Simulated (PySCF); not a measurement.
NMR shielding calculation of C6H13FS

The run: NMR shielding calculation of C6H13FS, SMILES CSCCCCCF. Method and program: GIAO PBE0/6-31G* NMR shielding, non-relativistic, gas phase (PySCF 2.14.0).

The geometry comes from this level: GFN2-xTB. Figures and captions count atoms from 1; the log counts them from 0 in places.

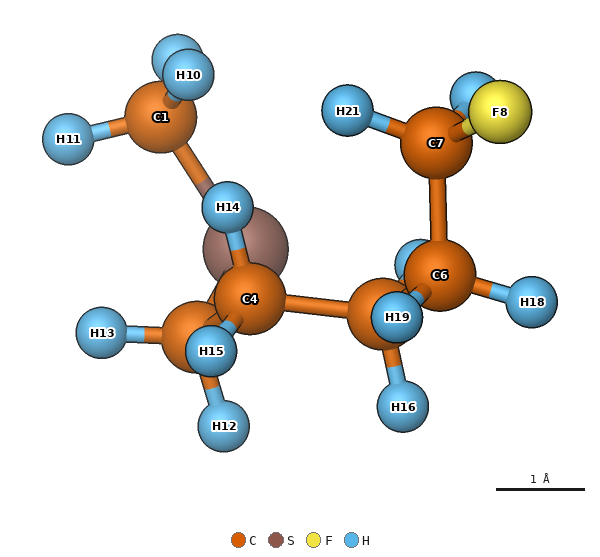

The structure (ball-and-stick view, seen at a tilt; atoms are numbered from 1 in the order of the input). Bond lengths as drawn: C–C 1.52 to 1.53 Å, C–F 1.38 Å, C–H 1.08 to 1.10 Å and C–S 1.82 Å.

Input:
```
{"job": {"xc": "PBE0", "basis": "6-31G*", "kind": "nmr", "pop": false}, "charge": 0, "multiplicity": 1}
C      2.815135     1.113817     0.259194
S      2.265318    -0.474988     0.943132
C      1.534344    -1.230455    -0.548626
C      0.180551    -0.642605    -0.920115
C     -0.864179    -0.907336     0.162037
C     -2.235286    -0.319793    -0.163682
C     -2.247318     1.201648    -0.105177
F     -3.532078     1.668524    -0.256100
H      3.346504     1.625858     1.054204
H      1.958675     1.705682    -0.050162
H      3.482742     0.934626    -0.579031
H      1.441251    -2.289002    -0.307781
H      2.255646    -1.111946    -1.357854
H      0.286258     0.430860    -1.085028
H     -0.142929    -1.092811    -1.862326
H     -0.967886    -1.987141     0.287944
H     -0.506990    -0.498768     1.109837
H     -2.965632    -0.687031     0.560354
H     -2.557253    -0.643219    -1.155904
H     -1.893671     1.565636     0.865495
H     -1.662121     1.655387    -0.911005
```

The first line tells a small driver script what to run in PySCF; the rest is the geometry in Å.

Machine: 1 CPU thread, shared host.

Launch command:
```bash
OMP_NUM_THREADS=1 python <driver script> task.json out
```

Output:
```
coarse grid: 17288 points
cycle   1  E = -733.9389139984  dE =  6.317e-01  |g| = 5.598e-01  |ddm| = 3.937e+00
cycle   2  E = -733.9243164090  dE =  1.460e-02  |g| = 6.728e-01  |ddm| = 1.120e+00
cycle   3  E = -734.0054441734  dE = -8.113e-02  |g| = 6.474e-02  |ddm| = 5.722e-01
cycle   4  E = -734.0062291052  dE = -7.849e-04  |g| = 2.510e-02  |ddm| = 8.395e-02
cycle   5  E = -734.0063716918  dE = -1.426e-04  |g| = 5.252e-03  |ddm| = 2.825e-02
cycle   6  E = -734.0063784911  dE = -6.799e-06  |g| = 1.466e-03  |ddm| = 8.603e-03
final grid: 160440 points
cycle   7  E = -733.9417261028  dE = -3.674e-05  |g| = 1.283e-02  |ddm| = 2.943e-02
cycle   8  E = -733.9417025790  dE =  2.352e-05  |g| = 1.641e-02  |ddm| = 2.810e-02
cycle   9  E = -733.9417680102  dE = -6.543e-05  |g| = 1.070e-03  |ddm| = 1.612e-02
cycle  10  E = -733.9417682205  dE = -2.103e-07  |g| = 2.237e-04  |ddm| = 1.147e-03
cycle  11  E = -733.9417682285  dE = -7.938e-09  |g| = 6.435e-05  |ddm| = 2.359e-04
cycle  12  E = -733.9417682295  dE = -1.022e-09  |g| = 1.910e-05  |ddm| = 1.002e-04
cycle  13  E = -733.9417682296  dE = -8.413e-11  |g| = 4.412e-06  |ddm| = 2.012e-05
```

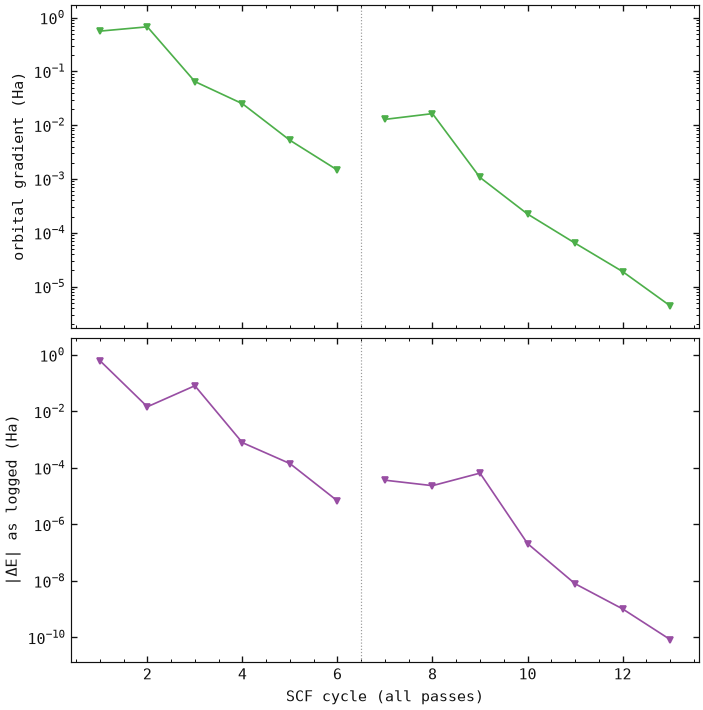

Convergence of the self-consistent field: orbital gradient and size of the energy change against the SCF cycle. The dotted line marks the change from a coarse to the final integration grid. The first 6 cycles use a coarse grid, the final grid takes over at cycle 7, and the field converges after 13 cycles in all.

```
converged SCF energy = -733.9417682296

GIAO shielding tensors (ppm)
atom      isotropic    diamagn.    paramagn.     s11        s22        s33       span
  0 C      179.054     252.227     -73.172    160.635    178.569    197.958     37.323
  1 S      605.430    1054.814    -449.384    480.994    547.335    787.960    306.966
  2 C      157.987     247.139     -89.152    144.361    159.692    169.907     25.546
  3 C      169.621     246.189     -76.568    150.496    177.286    181.081     30.585
  4 C      171.510     245.724     -74.214    157.680    175.136    181.715     24.035
  5 C      165.349     242.139     -76.790    149.770    166.100    180.178     30.408
  6 C      114.953     247.136    -132.182     76.136     98.803    169.922     93.786
  7 F      426.339     461.902     -35.563    392.711    423.804    462.502     69.791
  8 H       30.734      29.677       1.056     25.968     27.396     38.836     12.868
  9 H       30.237      31.605      -1.368     23.977     30.519     36.216     12.239
 10 H       30.742      29.847       0.895     25.934     28.216     38.076     12.142
 11 H       30.078      30.171      -0.093     24.419     29.240     36.576     12.157
 12 H       29.812      30.312      -0.500     23.844     29.548     36.045     12.201
 13 H       30.862      32.557      -1.695     25.621     32.973     33.991      8.371
 14 H       30.964      31.583      -0.619     25.550     30.545     36.796     11.246
 15 H       31.111      31.186      -0.076     25.662     31.182     36.489     10.827
 16 H       30.057      30.322      -0.265     24.571     31.508     34.092      9.521
 17 H       30.383      28.849       1.534     25.938     29.247     35.963     10.025
 18 H       30.428      29.381       1.047     26.887     29.754     34.643      7.756
 19 H       27.733      29.545      -1.812     22.772     29.277     31.149      8.377
 20 H       27.469      29.980      -2.512     21.906     28.683     31.817      9.911
```

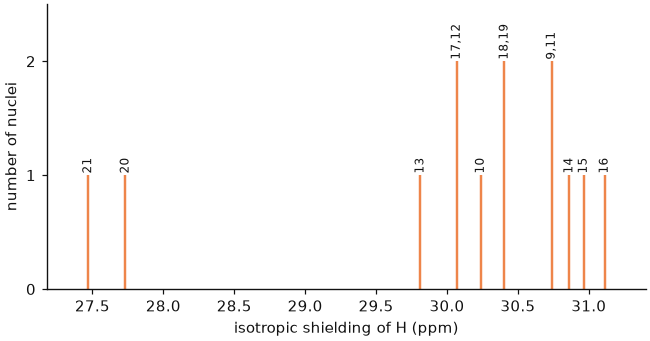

Isotropic shieldings of the hydrogen nuclei in this fixed geometry, labelled by atom number; shielding grows to the right, so chemical shift grows to the left. The least shielded is H21 (27.5 ppm), the most shielded H16 (31.1 ppm).

Summary:

| quantity | value |
| --- | --- |
| outcome | converged |
| total energy | −733.941768 hartree |
| HOMO | −6.24 eV |
| LUMO | 1.46 eV |
| dipole moment | 1.98 D |
| isotropic shielding, C | 115.0 to 179.1 ppm |
| isotropic shielding, S | 605.4 ppm |
| isotropic shielding, F | 426.3 ppm |
| isotropic shielding, H | 27.5 to 31.1 ppm |
| wall time | 21 s |
| peak memory | 0.75 GiB |

Hardware used: one thread of Arm Neoverse V2. The machine was shared with other jobs.
